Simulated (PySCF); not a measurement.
**NMR shielding calculation of C$_{5}$H$_{8}$ClN**

System: C$_{5}$H$_{8}$ClN, SMILES C=NCCC(=C)Cl.
Method: GIAO wB97X-D/pcSseg-0 NMR shielding, non-relativistic, gas phase (PySCF 2.14.0).

The geometry comes from this level: GFN2-xTB. It belongs to a series of runs on one base structure; here: wB97X-D/pcSseg-0; damp 0.2. Figures and captions count atoms from 1; the log counts them from 0 in places.

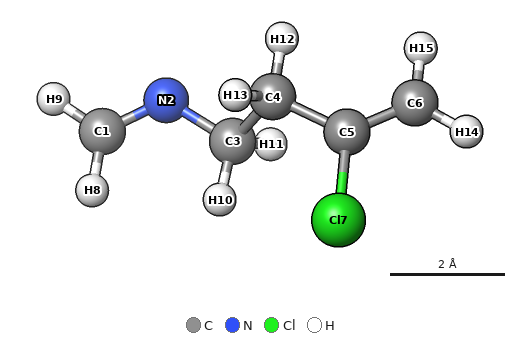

Fig. 1: The structure as given in the input (ball-and-stick view, seen at a tilt; atoms are numbered from 1 in the order of the input). Bond lengths as drawn: C–C 1.32 to 1.54 Å, C–Cl 1.74 Å, C–H 1.08 to 1.10 Å and C–N 1.25 to 1.43 Å.

### Key numbers

```tsv
quantity	value
outcome	converged
total energy	−709.070469 hartree
HOMO	−8.91 eV
LUMO	1.63 eV
dipole moment	0.54 D
isotropic shielding, C	31.9 to 149.0 ppm
isotropic shielding, N	−171.6 ppm
isotropic shielding, Cl	744.0 ppm
isotropic shielding, H	25.1 to 31.0 ppm
hardware	1 CPU thread, shared host
wall time	15 s
peak memory	0.63 GiB
```

Settings chosen away from the usual ones: wB97X-D/pcSseg-0; damp 0.2.

### The input
```
{"job": {"kind": "nmr", "xc": "wB97X-D", "basis": "pcSseg-0", "pop": true, "scf": {"damp": 0.2}}, "charge": 0, "multiplicity": 1}
C      2.962120     0.098127     0.096622
N      1.867998     0.501279     0.546309
C      0.679140    -0.276094     0.365135
C     -0.383996     0.589724    -0.330334
C     -1.698267    -0.115184    -0.407779
C     -2.794952     0.210405     0.251969
Cl    -1.699938    -1.492678    -1.466962
H      3.100825    -0.846147    -0.443941
H      3.839535     0.708735     0.250908
H      0.855056    -1.199589    -0.209131
H      0.313820    -0.543012     1.362055
H     -0.497940     1.516731     0.231455
H     -0.033321     0.832303    -1.336224
H     -3.710423    -0.345750     0.157431
H     -2.804070     1.060747     0.910575
```

The first line tells a small driver script what to run in PySCF; the rest is the geometry in Å.

Launched with:
```bash
OMP_NUM_THREADS=1 python <driver script> task.json out
```

### Output
```
damping 0.20 in the first 6 cycles
final grid: 121760 points
cycle   1  E = -709.0195236053  dE =  1.001e+00  |g| = 4.020e-01  |ddm| = 3.892e+00
cycle   2  E = -709.0475176480  dE = -2.799e-02  |g| = 3.226e-01  |ddm| = 9.033e-01
cycle   3  E = -709.0566158967  dE = -9.098e-03  |g| = 2.477e-01  |ddm| = 5.203e-01
cycle   4  E = -709.0615039502  dE = -4.888e-03  |g| = 2.043e-01  |ddm| = 4.192e-01
cycle   5  E = -709.0644871543  dE = -2.983e-03  |g| = 1.670e-01  |ddm| = 3.390e-01
cycle   6  E = -709.0605888210  dE =  3.898e-03  |g| = 2.153e-01  |ddm| = 3.413e-01
cycle   7  E = -709.0540310900  dE =  6.558e-03  |g| = 2.802e-01  |ddm| = 4.362e-01
cycle   8  E = -709.0704531587  dE = -1.642e-02  |g| = 8.075e-03  |ddm| = 2.401e-01
cycle   9  E = -709.0704678496  dE = -1.469e-05  |g| = 1.654e-03  |ddm| = 9.685e-03
cycle  10  E = -709.0704685384  dE = -6.887e-07  |g| = 3.051e-04  |ddm| = 1.899e-03
cycle  11  E = -709.0704685622  dE = -2.383e-08  |g| = 9.347e-05  |ddm| = 4.191e-04
cycle  12  E = -709.0704685653  dE = -3.107e-09  |g| = 2.183e-05  |ddm| = 2.378e-04
cycle  13  E = -709.0704685655  dE = -2.128e-10  |g| = 6.752e-06  |ddm| = 6.706e-05
converged SCF energy = -709.0704685655

GIAO shielding tensors (ppm)
atom      isotropic    diamagn.    paramagn.     s11        s22        s33       span
  0 C       31.860     252.593    -220.733    -72.402     42.658    125.324    197.726
  1 N     -171.571     331.463    -503.033   -622.981   -167.731    276.000    898.980
  2 C      126.677     246.649    -119.972     99.946    111.377    168.707     68.761
  3 C      149.036     244.744     -95.708    129.621    138.429    179.059     49.439
  4 C       35.723     267.538    -231.816    -82.179     68.545    120.803    202.982
  5 C       68.196     254.555    -186.359    -41.667     92.933    153.322    194.989
  6 Cl     743.972    1145.312    -401.340    549.300    683.977    998.639    449.339
  7 H       25.095      29.089      -3.994     22.000     26.226     27.059      5.059
  8 H       25.388      27.911      -2.523     24.432     24.971     26.760      2.328
  9 H       29.556      31.625      -2.069     25.496     31.111     32.061      6.565
 10 H       28.954      31.252      -2.298     25.465     28.928     32.469      7.004
 11 H       30.013      32.481      -2.468     25.656     29.500     34.884      9.228
 12 H       30.972      30.857       0.116     27.291     30.590     35.036      7.745
 13 H       27.737      29.427      -1.689     24.565     25.953     32.694      8.129
 14 H       27.380      30.763      -3.383     24.573     26.095     31.470      6.897
```

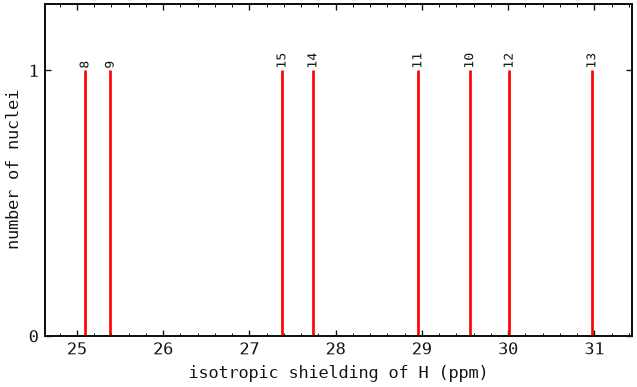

Fig. 2: Isotropic shieldings of the hydrogen nuclei in this fixed geometry, labelled by atom number; shielding grows to the right, so chemical shift grows to the left. The least shielded is H8 (25.1 ppm), the most shielded H13 (31.0 ppm).

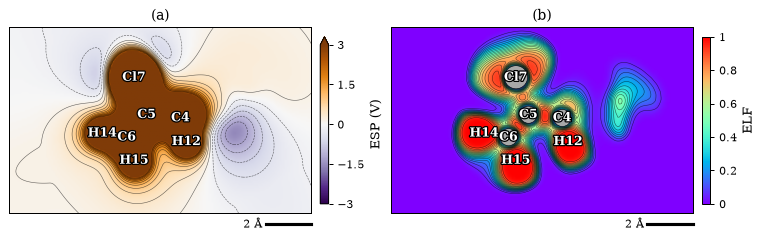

Fig. 3: (a) molecular electrostatic potential; (b) ELF on the plane of atoms H14, C6 and H15. Grey discs, where drawn, cover atomic cores. The section cuts through C, Cl and H sites. C–C (1.32 Å): the ELF peaks at about 0.95 between the atoms; a multiple bond by its length, whose ELF region spreads away from the axis. C–Cl (1.74 Å): the ELF peaks at about 0.85 between the atoms (a covalent bond). C–H (1.08 Å): the ELF climbs to about 1 towards the hydrogen, as it does in any bond to H; a covalent bond by its length.

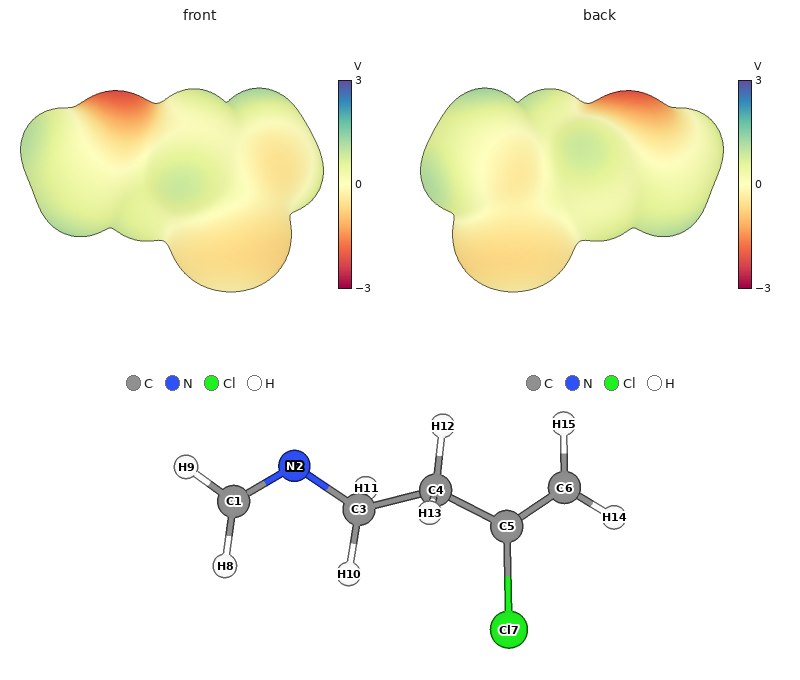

Fig. 4: The molecular electrostatic potential painted on the density surface at 0.002 e/bohr³, seen at a tilt and from behind; the colour scale runs from red (negative) to blue (positive). The bare structure is drawn below in the same view.

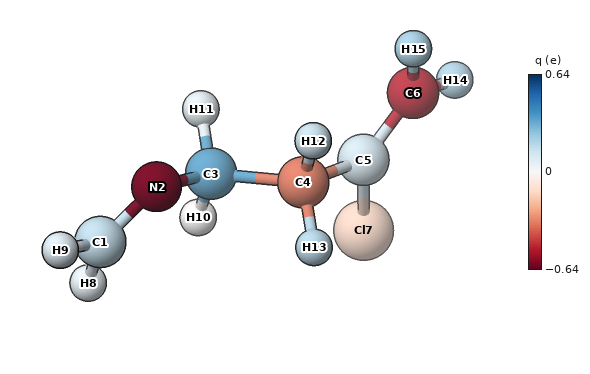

Fig. 5: ESP-fitted charges, as the colour of each atom (ball-and-stick view, seen at a tilt; atoms are numbered from 1 in the order of the input). By element: C −0.50 to +0.35, N −0.61, Cl −0.15 and H −0.01 to +0.22 e.

Hardware: one thread of Arm Neoverse V1. The machine was shared with other jobs.
